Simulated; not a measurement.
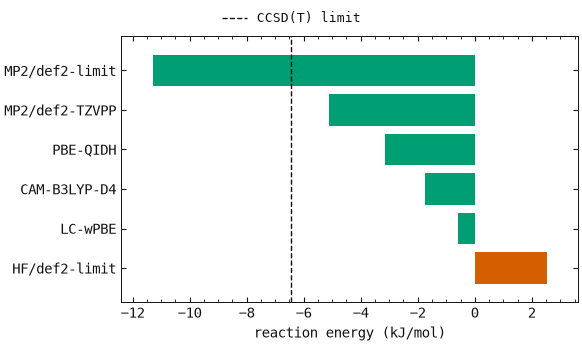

Electronic reaction energy of GeBrCl₃ ([Cl][Ge]([Cl])([Cl])[Br]) + HI (I) → GeICl₃ ([Cl][Ge]([Cl])([Cl])[I]) + HBr (Br) (SMILES in brackets) at several levels (functionals in def2-TZVPP unless a basis is named), isolated molecules at PBE0-D4 triple-zeta geometries, minima by their frequencies, no zero-point or thermal terms. The line is frozen-core CCSD(T) at the basis limit (MP2 extrapolated from triple and quadruple zeta, plus CCSD(T) less MP2 in a smaller set). PBE-QIDH holds a correlation term that converges slowly with the basis, so part of the distance to the limit is basis error. No dispersion term is added to PBE-QIDH and LC-wPBE. The distance of MP2/def2-TZVPP to the limit includes basis error. Core potentials past Kr. The limit lies 6.2 kJ/mol from CCSD(T)/def2-TZVPP, so the line itself is uncertain by a part of that.

Q: What do zero-point energy and temperature add?

A: Zero-point change 1.3 kJ/mol; at 298.15 K and 1 bar the CCSD(T) limit plus thermal terms gives an enthalpy of reaction of −4.8 and a free energy of −5.1 kJ/mol (harmonic PBE0-D4 modes, ideal gas).

Q: Give the values.

A:
| level | kJ/mol | less CCSD(T) limit |
| --- | --- | --- |
| MP2/def2-limit | −11.3 | −4.9 |
| MP2/def2-TZVPP | −5.1 | 1.3 |
| PBE-QIDH | −3.1 | 3.3 |
| CAM-B3LYP-D4 | −1.7 | 4.7 |
| LC-wPBE | −0.6 | 5.9 |
| HF/def2-limit | 2.5 | 9.0 |
| CCSD(T) limit | −6.5 | 0.0 |

Note: no scalar relativity up to krypton; outer-core shells are correlated without core-valence functions, which makes the correlated values less sure; spin-orbit coupling is left out, and with I it can shift these values.
